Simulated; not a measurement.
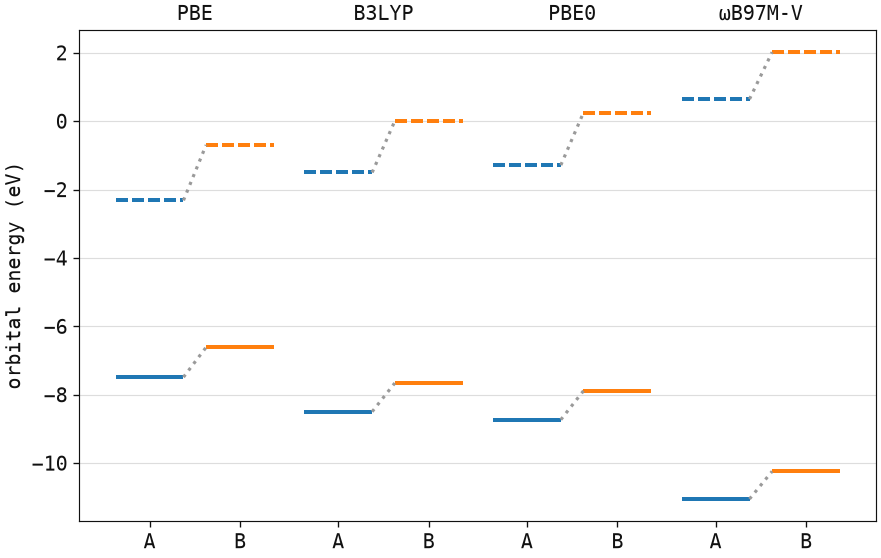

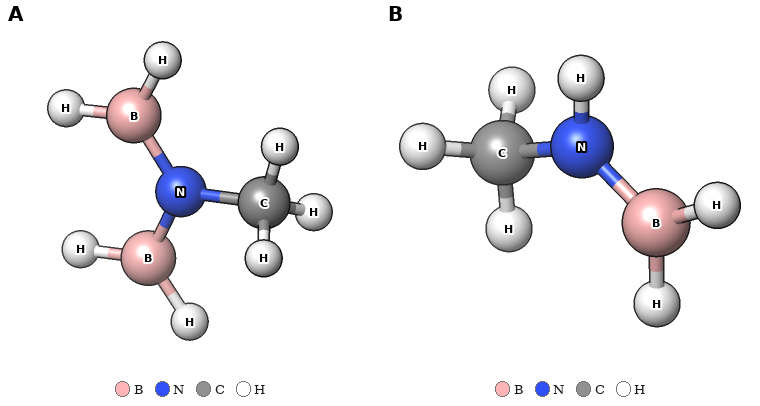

One change: A, CH₇B₂N (SMILES BN(B)C), becomes B, CH₆BN (SMILES BNC). BH₂ on N is replaced by H. HOMO (solid) and LUMO (dashed) computed in def2-TZVPP at PBE0-D4/def2-TZVP geometries, both minima by their frequencies, gas phase. Empty levels above zero depend strongly on the basis.

What does the change do to HOMO and LUMO?

PBE: the HOMO rises by 0.87 eV, the LUMO rises by 1.62 eV, and the separation goes from 5.17 to 5.92 eV. B3LYP: the HOMO rises by 0.84 eV, the LUMO rises by 1.51 eV, and the separation goes from 7.00 to 7.66 eV. PBE0: the HOMO rises by 0.84 eV, the LUMO rises by 1.53 eV, and the separation goes from 7.45 to 8.14 eV. ωB97M-V: the HOMO rises by 0.81 eV, the LUMO rises by 1.37 eV, and the separation goes from 11.70 to 12.26 eV.

Do the functionals agree on the effect?

They agree on the direction for both levels; the HOMO shift lies between 0.81 and 0.87 eV and the LUMO shift between 1.37 and 1.62 eV, while the separations themselves differ by up to 6.5 eV between functionals.
